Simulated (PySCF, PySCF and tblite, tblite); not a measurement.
# C₈H₁₃+: a path driven as a shift of bonds, and NMR exchange, part 2 of 2

PySCF and tblite. Atoms count from 0.

## (10) Shieldings, end: PBE0/pcSseg-1 in chloroform

The job: settings as JSON, then the geometry in Å.

```
{"job": {"kind": "nmr", "xc": "PBE0", "basis": "pcSseg-1", "solvent": "chloroform", "pop": false}, "charge": 1, "multiplicity": 1}
C      2.744028    -0.515703     0.026534
C      1.920544     0.515796     0.048358
C      0.624327     0.579021    -0.714960
C     -0.253457    -0.746417    -0.776051
C     -1.501391    -0.289924    -0.000361
C     -1.999746    -1.231735     1.078286
C     -0.700999     0.874440     0.470922
C     -0.316731     1.893647    -0.419928
H      2.550420    -1.409865    -0.541801
H      3.668678    -0.495487     0.574434
H      2.171645     1.403196     0.612186
H      0.259435    -1.546550    -0.248309
H     -0.454977    -1.053504    -1.798311
H     -2.316644    -0.002115    -0.665747
H     -2.390654    -2.138092     0.624558
H     -2.801064    -0.767191     1.646722
H     -1.201118    -1.506330     1.763032
H     -0.280115     0.833662     1.470427
H      0.860481     0.838090    -1.752180
H      0.259580     2.732019    -0.053105
H     -0.954444     2.130315    -1.262629
```

What it wrote:

```text
coarse grid: 16752 points
cycle   1  E = -311.8595664120  dE =  1.269e+00  |g| = 4.310e-01  |ddm| = 4.001e+00
cycle   2  E = -311.8437631094  dE =  1.580e-02  |g| = 5.113e-01  |ddm| = 9.034e-01
cycle   3  E = -311.9069921123  dE = -6.323e-02  |g| = 6.892e-02  |ddm| = 4.585e-01
cycle   4  E = -311.9078480584  dE = -8.559e-04  |g| = 3.793e-02  |ddm| = 8.022e-02
cycle   5  E = -311.9082008319  dE = -3.528e-04  |g| = 6.756e-03  |ddm| = 3.139e-02
cycle   6  E = -311.9082114912  dE = -1.066e-05  |g| = 1.851e-03  |ddm| = 6.431e-03
cycle   7  E = -311.9082123136  dE = -8.224e-07  |g| = 2.710e-04  |ddm| = 1.795e-03
final grid: 159504 points
cycle   8  E = -311.9594206115  dE = -5.512e-05  |g| = 8.903e-03  |ddm| = 4.073e-02
cycle   9  E = -311.9594186107  dE =  2.001e-06  |g| = 9.448e-03  |ddm| = 1.542e-02
cycle  10  E = -311.9594415027  dE = -2.289e-05  |g| = 8.749e-04  |ddm| = 8.254e-03
cycle  11  E = -311.9594416680  dE = -1.653e-07  |g| = 2.422e-04  |ddm| = 9.033e-04
cycle  12  E = -311.9594416813  dE = -1.327e-08  |g| = 7.866e-05  |ddm| = 2.215e-04
cycle  13  E = -311.9594416826  dE = -1.311e-09  |g| = 3.195e-05  |ddm| = 7.975e-05
cycle  14  E = -311.9594416828  dE = -2.480e-10  |g| = 4.643e-06  |ddm| = 2.741e-05
converged SCF energy = -311.9594416828

GIAO shielding tensors (ppm)
atom      isotropic    diamagn.    paramagn.     s11        s22        s33       span
  0 C       56.749     254.539    -197.790    -64.166     59.450    174.962    239.128
  1 C       43.941     256.692    -212.750    -68.153     62.929    137.048    205.201
  2 C      180.951     259.412     -78.460    135.287    169.676    237.892    102.605
  3 C      173.582     252.983     -79.401    131.267    169.926    219.552     88.285
  4 C      157.997     253.982     -95.985    143.801    163.592    166.597     22.796
  5 C      167.708     245.328     -77.621    151.033    164.321    187.770     36.737
  6 C        0.395     254.864    -254.469    -88.247    -55.943    145.374    233.621
  7 C      116.883     256.000    -139.117     88.308     97.075    165.266     76.958
  8 H       25.685      31.586      -5.901     21.143     24.806     31.107      9.964
  9 H       25.536      27.891      -2.355     22.527     24.814     29.267      6.741
 10 H       25.893      31.202      -5.309     22.602     25.218     29.858      7.256
 11 H       30.082      34.163      -4.082     25.899     28.835     35.511      9.612
 12 H       28.841      31.805      -2.964     24.543     25.971     36.009     11.466
 13 H       28.679      31.898      -3.219     23.221     28.623     34.194     10.973
 14 H       29.876      28.062       1.814     25.464     27.220     36.945     11.481
 15 H       29.937      27.726       2.211     25.289     26.986     37.537     12.248
 16 H       30.449      29.877       0.572     26.049     29.485     35.814      9.764
 17 H       23.435      31.807      -8.372     18.124     25.869     26.312      8.188
 18 H       26.097      30.966      -4.868     22.079     23.516     32.697     10.618
 19 H       27.105      30.511      -3.405     23.226     25.494     32.596      9.370
 20 H       27.083      30.660      -3.577     22.713     25.300     33.235     10.523
```

It took 28 s on 1 thread of Arm Neoverse V2, shared host; peak memory 1.1 GiB.

In short: HOMO -8.78 eV, LUMO -3.21 eV.

## (11) Kinetics and line shapes

The job: settings as JSON, then the geometry in Å.

```
{"job": {"smiles": "C=C[C+]1C[C@@H](C)[C@@H]1C", "charge": 1, "mult": 1, "motion": "shift", "what": "hydride transfer across a cation", "atoms": [18, 7, 2], "drives": [{"terms": [["d", [18, 7], 1], ["d", [18, 2], -1]], "neg": true, "n": 14}], "study": "path", "level": {"kind": "nmr", "xc": "PBE0", "basis": "pcSseg-1", "solvent": "chloroform"}, "fields": [300, 400, 700], "first": 4, "seed": 912, "kind": "path"}, "charge": 1, "multiplicity": 1}
C      3.124374    -0.559192    -0.455396
C      2.149608     0.322981    -0.145438
C      0.817606    -0.066832     0.088803
C      0.087573    -1.322485    -0.115613
C     -1.216695    -0.489409    -0.169344
C     -2.381901    -0.951404     0.675832
C     -0.384835     0.729988     0.346424
C     -0.501730     2.117878    -0.270104
H      2.921900    -1.610914    -0.591205
H      4.148783    -0.243739    -0.573860
H      2.384984     1.372892    -0.024300
H      0.103270    -2.001687     0.739906
H      0.379867    -1.911534    -0.986412
H     -1.526772    -0.320347    -1.200393
H     -2.793061    -1.873141     0.271501
H     -3.169102    -0.201951     0.674308
H     -2.080948    -1.133035     1.704917
H     -0.567010     0.825072     1.423545
H     -0.260636     2.088798    -1.329509
H      0.161342     2.824706     0.221621
H     -1.521515     2.474127    -0.153307
```

What it wrote:

```text
stationary points (kcal/mol above the start)
  n  kind          group   xTB      DFT    lowest mode
  0  minimum      C1       0.00     0.00      51.2
  1  saddle       C1      20.97    23.54    -601.9
  2  minimum      C1      15.76    16.96      33.3

GFN2-xTB energies: T/K, barrier G, reaction G (kcal/mol), k forward, k back (1/s)
 150.00    20.78    16.61   1.67e-18   2.62e+06
 200.00    20.96    16.70   5.23e-11    9.2e+07
 250.00    21.18    16.81   1.61e-06   7.89e+08
 298.15    21.41    16.92    0.00126   3.19e+09
 350.00    21.69    17.06       0.21   9.39e+09
 400.00    21.97    17.19       8.29   2.05e+10
 500.00    22.56    17.48   1.43e+03   6.22e+10

PBE0/pcSseg-1 + D3(BJ), IEF-PCM chloroform energies: T/K, barrier G, reaction G (kcal/mol), k forward, k back (1/s)
 150.00    23.35    17.80   3.02e-22   2.62e+04
 200.00    23.53    17.89   8.17e-14   2.91e+06
 250.00    23.74    18.00   9.14e-09   4.97e+07
 298.15    23.98    18.12   1.65e-05   3.14e+08
 350.00    24.25    18.25    0.00523    1.3e+09
 400.00    24.54    18.39      0.328   3.65e+09
 500.00    25.13    18.67        108   1.56e+10
```

Hardware: 1 thread of Arm Neoverse V2, shared host.

Barriers by level (kcal/mol; entropies in cal/(mol K)). Zero-point and thermal terms come from xTB in every row. ΔG‡ leaves symmetry out; the rate counts one path; effective ΔG‡, where given, is the barrier that would give that rate by Eyring's equation alone:

```tsv
level	ΔE‡	with zero-point	ΔH‡	ΔS‡	ΔG‡ (298 K)	ΔE of reaction	k at 298 K (1/s)	effective ΔG‡
GFN2-xTB	20.97	20.55	19.79	-5.4	21.41	15.76	0.0013	21.41
PBE0/pcSseg-1 + D3(BJ), IEF-PCM chloroform	23.54	23.12	22.36	-5.4	23.98	16.96	1.7e-05	23.98
```

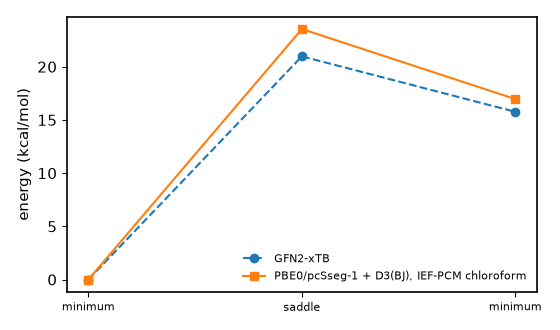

The xTB stationary points, at both levels.

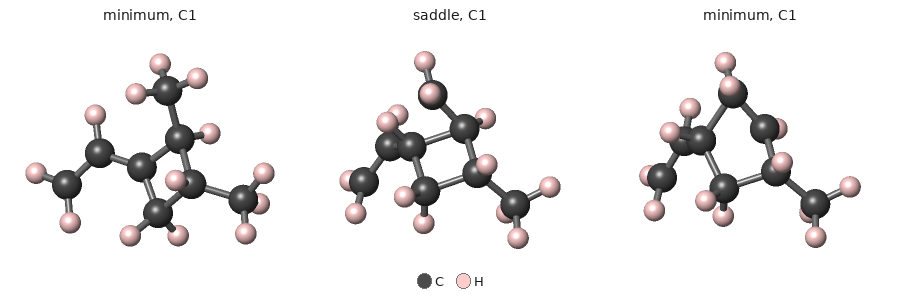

The stationary points in order.

Sites that the driver pairs across this motion, and where their lines would merge (no couplings; faster rotations or exchange between molecules can average them sooner):

```tsv
nucleus	sites: shielding (ppm)	proton frequency (MHz)	spread (Hz)	coalescence (K)	lines at 298 K
¹³C	C2: -113.5; C2 (end): 181.0	700	51840	not given	–
¹³C	C6: 114.7; C6 (end): 0.4	700	20127	not given	–
¹³C	C0: -5.7; C0 (end): 56.7	700	10988	not given	–
¹³C	C7: 169.6; C7 (end): 116.9	700	9282	not given	–
¹³C	C3: 133.0; C3 (end): 173.6	700	7138	not given	–
¹H	H17: 27.60; H17 (end): 23.43	700	2915	not given	–
¹H	H18, H19, H20: 29.95; H18 (end): 26.10; H19 (end): 27.11; H20 (end): 27.08	700	2699	not given	–
¹H	H8: 22.76; H8 (end): 25.68	700	2048	not given	–
```

A dash: the driver gave no coalescence for this row (it judged the minor form too scarce).

Rows that set an atom against itself at the end compare its shielding in the two forms.

## (12) Results

This closing draws on all 2 parts.

| quantity | value |
| --- | --- |
| barrier (PBE0/pcSseg-1 + D3(BJ), IEF-PCM chloroform) | ΔE‡ 23.5, ΔG‡(298 K) 24.0 kcal/mol |
| barrier (GFN2-xTB) | ΔE‡ 21.0 kcal/mol |
| rate at 298 K | 1.7e-05 s⁻¹ |
| end of the path | 17.0 kcal/mol from the start |
| stages that failed or stayed incomplete | 1 |

What this shows: DFT puts the top 23.5 kcal/mol above the start (xTB: 21.0); the rate from the DFT barrier is 1.7e-05 s⁻¹ at 298 K. An error of 1.4 kcal/mol changes that rate tenfold.
